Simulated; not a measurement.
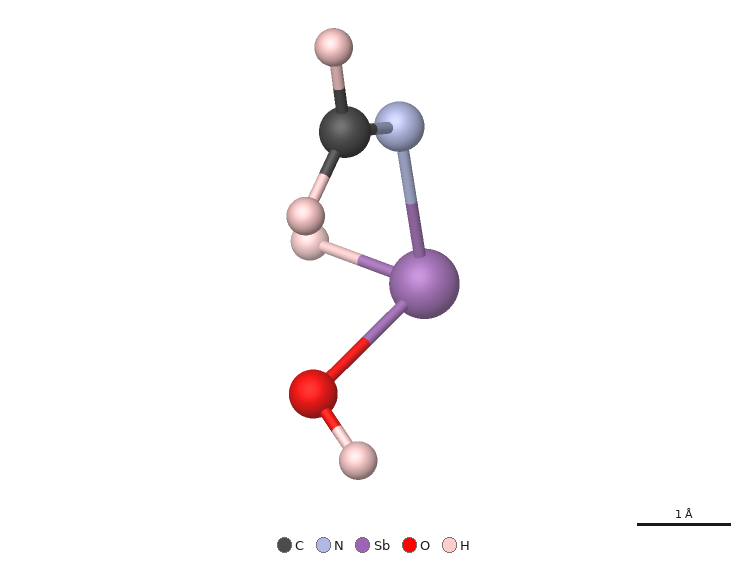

The structure as it stands in the input.

The calculation was set up as follows.

```yaml
crystal:
  periodic: [false, false, false]
  atoms:
    - {symbol: C, position_ang: [-0.765969, 1.206095, 0.375760]}
    - {symbol: N, position_ang: [0.491589, 1.167785, 0.411294]}
    - {symbol: Sb, position_ang: [1.463977, -0.620985, 0.170198]}
    - {symbol: O, position_ang: [-0.063325, -1.705384, -0.459900]}
    - {symbol: H, position_ang: [-1.273390, 2.167282, 0.525303]}
    - {symbol: H, position_ang: [-1.415181, 0.338904, 0.190705]}
    - {symbol: H, position_ang: [1.914086, -0.196204, -1.426032]}
    - {symbol: H, position_ang: [-0.259586, -2.414593, 0.156973]}
basis:
  gaussian: {orbitals: def2-SVP}
hamiltonian: {xc: {name: BLYP}}
md: {timestep: 2 fs, n_steps: 30, ensemble: nvt_langevin, temperature: 1500, initial_velocities: maxwell_boltzmann, friction: 0.01, seed: 602}
```

It was started with:

```sh
dft run in.yaml --threads 2 --pin off --events-out ev --progress --plain --max-ram 4352MiB
```

Result (its end):

```
mean field -11168.42647436 eV, -410.4321027015 hartree, gradient 1.8e-5 eV, S^2 0.000000; 1 other end points of the search recorded, 0 dependent functions left out
the calculation of the forces begins
reference -11168.42678481 eV, -410.4321141100 hartree; 24, 24 occupied and 64, 64 virtual orbitals, 1021 factors
md step    30: t =    60.00 fs  T =   724.6 K  F+E_penalty+E_count = -11168.42647436 eV  E_kin = 0.749261 eV  (31 SCF iters)
Total energy: -11168.42678481 eV, -410.4321141100 hartree
Atom 0 at    -0.987052     1.053771     0.483523 Å, force     2.925311    -4.597199    -0.566056 eV/Å
Atom 1 at     0.308272     1.066464     0.707378 Å, force    -0.787702     0.112801    -0.975331 eV/Å
Atom 2 at     1.458226    -0.664958     0.312819 Å, force    -0.598390    -0.595948    -1.256904 eV/Å
Atom 3 at    -0.208477    -1.638419    -0.613409 Å, force    -0.194676    -0.317857     0.890195 eV/Å
Atom 4 at    -1.334334     1.713398     1.164899 Å, force    -2.930021     3.244925     1.819247 eV/Å
Atom 5 at    -1.605944     0.087145     0.137082 Å, force     0.958693     1.935351    -0.004172 eV/Å
Atom 6 at     2.364292    -0.186563    -1.280787 Å, force    -0.837159    -0.248268     0.894398 eV/Å
Atom 7 at    -0.910507    -1.952599     0.056813 Å, force     1.463945     0.466196    -0.801378 eV/Å
Dipole moment:    -0.037622    -0.181166     0.367917 e Å
```

The calculation finished and met its thresholds.

The run behind this (8 atoms in its input) took 35 s on 2 threads of Arm Neoverse V2. The host was shared, so the time is rough. The program was a development build.
